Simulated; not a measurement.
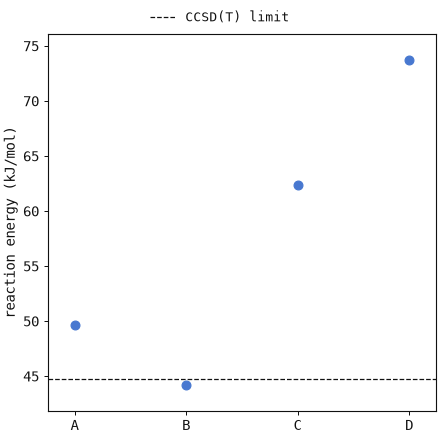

Electronic reaction energy of CH₄F₂SSn ([CH3][Sn]([F])([F])[SH]) + C₂H₆S₂ (CSSC) → C₂H₆F₂Sn ([CH3][Sn]([CH3])([F])[F]) + CH₄S₃ (CSSS) (SMILES in brackets) at several levels (functionals in def2-TZVPP unless a basis is named), isolated molecules at PBE0-D4 triple-zeta geometries, minima by their frequencies, no zero-point or thermal terms. The line is frozen-core CCSD(T) at the basis limit (MP2 extrapolated from triple and quadruple zeta, plus CCSD(T) less MP2 in a smaller set). No dispersion term is added to PBE0. The distance of HF/def2-SVP to the limit includes basis error. Core potentials past Kr.

**The letters stand for HF/def2-QZVPP, HF/def2-SVP, PBE0 and ωB97X-V. Which is which?**

A: ωB97X-V (49.6 kJ/mol); B: PBE0 (44.2 kJ/mol); C: HF/def2-QZVPP (62.4 kJ/mol); D: HF/def2-SVP (73.7 kJ/mol).

Known limits of this run: outer-core shells are correlated without core-valence functions, which makes the correlated values less sure; spin-orbit coupling is left out, and with Sn it can shift these values; one conformer of each flexible molecule.
